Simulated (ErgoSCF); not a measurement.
# One shape, several levels: GeH2F (SMILES [F][GeH2])

Aim: a comparison of 4 runs (UHF/STO-3G, UHF/pcseg-1, UHF/def2-SVP, UPBE0/def2-SVP) of GeH2F. 

The results are computed with ErgoSCF 3.8.

## Step 1: The molecule

GeH2F: 4 atoms, total charge 0, spin state doublet. As SMILES, `[F][GeH2]`. The shape is that of a PBE0-D4/def2-TZVP optimisation.

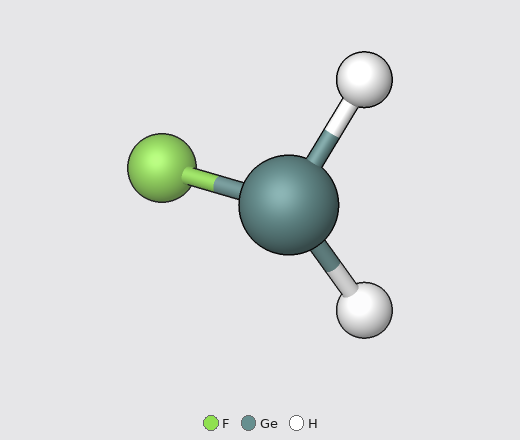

The structure, seen from a chosen angle (fluorine green, germanium teal, hydrogen white).

## Step 2: The energy at UHF/STO-3G (run 1)

Input file molecule.xyz:

```xyz
4

F      0.138200    -0.585400     1.442000
Ge     0.305700    -0.223200    -0.257100
H     -1.078800    -0.527800    -0.882000
H      0.690400     1.276000    -0.323100
```

Input file job.ego:

```
set_nthreads(1)
scf.output_mulliken_pop = 1
tmpdir = "."
basis = "STO-3G"
scf.max_number_of_iterations = 120
charge = 0
spin_polarization = 1
scf.use_diagonalization = 1
molecule "molecule.xyz"
run "HF"
```

The basis set STO-3G is read from a file made from the Basis Set Exchange's data (not shown).

Launch:

```console
ergo job.ego
```

What it wrote:

```text
[...]
INSC SCF_general constructor, number of basis functions: 25
[...]
INSC Energy   1 =      -2114.12950859391
[...]
INDE E_LUMO =          0.17856457037
[...]
INSC Energy  14 =      -2150.90428528216  ( diff     -0.000000000009550 )
[...]
RESC CONVERGED after  14 iterations.
RESC FINAL ENERGY:      -2150.90428528216
RESC FINAL <S2> =          0.75272311956
[...]
INSC SCF: dipole_moment_x [atomic units] =       0.19468131
INSC SCF: dipole_moment_y [atomic units] =      -0.01985583
INSC SCF: dipole_moment_z [atomic units] =      -0.55203765
[...]
```

Run time: 2.8 s. Hardware: 1 thread of Intel Xeon Platinum 8488C (Sapphire Rapids), shared host; peak memory 0.27 GiB.

## Step 3: A single-point energy at UHF/pcseg-1 (run 2)

Input file geom.xyz:

```xyz
4
FGeH2
F      0.138200    -0.585400     1.442000
Ge     0.305700    -0.223200    -0.257100
H     -1.078800    -0.527800    -0.882000
H      0.690400     1.276000    -0.323100
```

Input file input.ego:

```
set_nthreads("env")
molecule "geom.xyz"
spin_polarization = 1
scf.output_mulliken_pop = 1
scf.max_number_of_iterations = 120
basis = "pcseg-1"
scf.use_diagonalization = 1
tmpdir = "."
charge = 0
run "HF"
```

The basis set pcseg-1 is read from a file made from the Basis Set Exchange's data (not shown).

Launch:

```console
ergo < input.ego
```

What it wrote:

```text
[...]
INSC SCF_general constructor, number of basis functions: 51
[...]
INSC Energy   1 =      -1272.55397956571
[...]
INDE E_LUMO =          0.01745198312
[...]
INSC Energy  28 =      -2175.65420874855  ( diff     -0.000000000006366 )
[...]
RESC CONVERGED after  28 iterations.
RESC FINAL ENERGY:      -2175.65420874855
RESC FINAL <S2> =          0.75315263132
[...]
INSC SCF: dipole_moment_x [atomic units] =       0.12124859
INSC SCF: dipole_moment_y [atomic units] =       0.18863140
INSC SCF: dipole_moment_z [atomic units] =      -0.99234882
[...]
```

It took 38 s on 1 thread of Intel Xeon Platinum 8488C (Sapphire Rapids), shared host; peak memory 0.27 GiB.

## Step 4: A single-point energy at UHF/def2-SVP (run 3)

geom.xyz, as its differences from that of step 3:

```diff
@@ -1,3 +1,3 @@
 4
-FGeH2
+
 F      0.138200    -0.585400     1.442000
```

Input file input.ego:

```
set_nthreads("env")
molecule "geom.xyz"
scf.output_mulliken_pop = 1
tmpdir = "."
scf.use_diagonalization = 1
scf.max_number_of_iterations = 120
spin_polarization = 1
basis = "def2-SVP"
run "HF"
```

The basis set def2-SVP is read from a file made from the Basis Set Exchange's data (not shown).

Launch:

```console
ergo < input.ego
```

What it wrote:

```text
[...]
INSC SCF_general constructor, number of basis functions: 56
[...]
INSC Energy   1 =      -1207.78873353100
[...]
INDE E_LUMO =          0.02357927669
[...]
INSC Energy  21 =      -2175.61505729591  ( diff     -0.000000000006821 )
[...]
RESC CONVERGED after  21 iterations.
RESC FINAL ENERGY:      -2175.61505729591
RESC FINAL <S2> =          0.75330009814
[...]
INSC SCF: dipole_moment_x [atomic units] =       0.14461914
INSC SCF: dipole_moment_y [atomic units] =       0.15598702
INSC SCF: dipole_moment_z [atomic units] =      -0.96096425
[...]
```

It took 26 s on 1 thread of Intel Xeon Platinum 8488C (Sapphire Rapids), shared host; peak memory 0.27 GiB.

## Step 5: The energy at UPBE0/def2-SVP (run 4)

Input file job.ego:

```
set_nthreads("env")
XC.angint = 41
scf.max_number_of_iterations = 120
XC.radint = 1e-11
basis = "def2-SVP"
XC.sparse_mode = 0
scf.use_diagonalization = 1
spin_polarization = 1
tmpdir = "."
scf.output_mulliken_pop = 1
molecule_inline
F    0.26116015  -1.10624567   2.72498507
Ge   0.57768928  -0.42178687  -0.48584859
H   -2.03863654  -0.99739745  -1.66673844
H    1.30466692   2.41129054  -0.61057051
EOF
run "PBE0"
```

The basis set def2-SVP is read from a file made from the Basis Set Exchange's data (not shown).

Launch:

```console
ergo < job.ego
```

What it wrote:

```text
[...]
INDF Weighted mixed functional:
[...]
INSC Energy   1 =      -1220.40287857477
[...]
INDE E_LUMO =         -0.11445249606
[...]
INSC Energy  17 =      -2177.32407152690  ( diff     -0.000000000023647 )
[...]
RESC CONVERGED after  17 iterations.
RESC FINAL ENERGY:      -2177.32407152690
RESC FINAL <S2> =          0.75139874924
[...]
INSC SCF: dipole_moment_x [atomic units] =       0.07207390
INSC SCF: dipole_moment_y [atomic units] =       0.16907131
INSC SCF: dipole_moment_z [atomic units] =      -0.77359229
[...]
```

It took 26 s on 1 thread of Intel Xeon Platinum 8488C (Sapphire Rapids), shared host; peak memory 0.27 GiB.

## Step 6: All runs side by side

```
run           level  integration grid  radint   energy (Eh)  dipole moment (D)   ⟨S²⟩  wall time
  1      UHF/STO-3G                 –       –  -2150.904285               1.49  0.753      2.8 s
  2     UHF/pcseg-1                 –       –  -2175.654209               2.59  0.753       38 s
  3    UHF/def2-SVP                 –       –  -2175.615057               2.50  0.753       26 s
  4  UPBE0/def2-SVP             Turbo   1e-11  -2177.324072               2.02  0.751       26 s
```

## Step 7: Outcome

```
            quantity           value
 run 4: total energy  -2177.32407 Eh
run 4: dipole moment          2.02 D
         run 4: ⟨S²⟩           0.751
```

The dipole moment (its size) runs from 1.49 D (UHF/STO-3G) to 2.59 D (UHF/pcseg-1). In run 1 the basis is minimal, so the values are rough. All runs together took 92 s, the longest 38 s.
